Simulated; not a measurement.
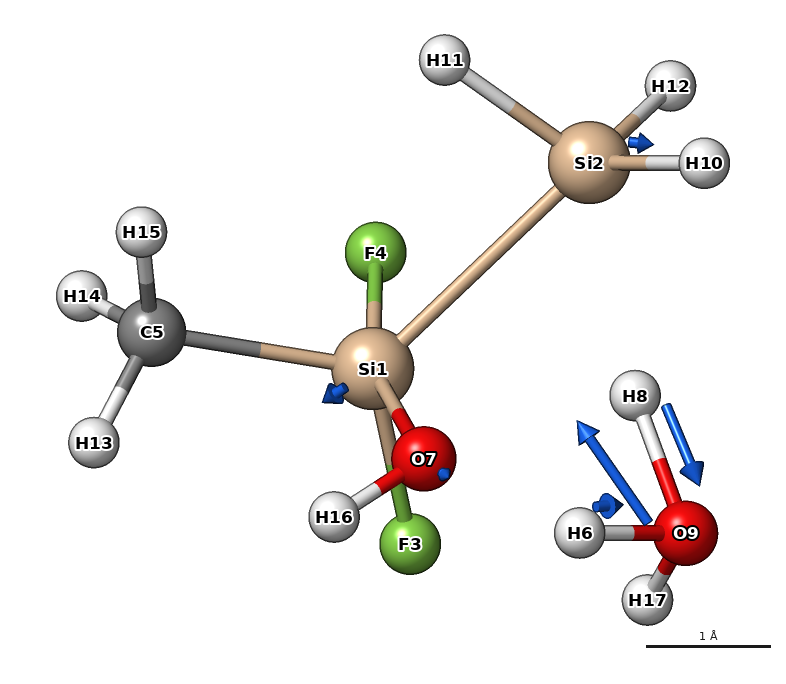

Arrows show the forces on the atoms, 0.9 Å of arrow for 1 eV/Å; forces under a tenth of the largest aren't drawn. Level of theory: PBE0-D4/def2-SVP.

### On which atom is the force largest, and how large is it?

On O9: 1.14 eV/Å.

### Which bond do the forces act along most?

H8–O9, now 1.247 Å: the forces pull its atoms together, so a first step downhill shortens it.

The PBE0-D4/def2-SVP run behind this (17 atoms in its input) needed 2.3 min (wall time) on one NVIDIA H100 GPU, with 4 threads of AMD EPYC 7R13. The host and GPU were shared, so the time is rough. The program was a development build.
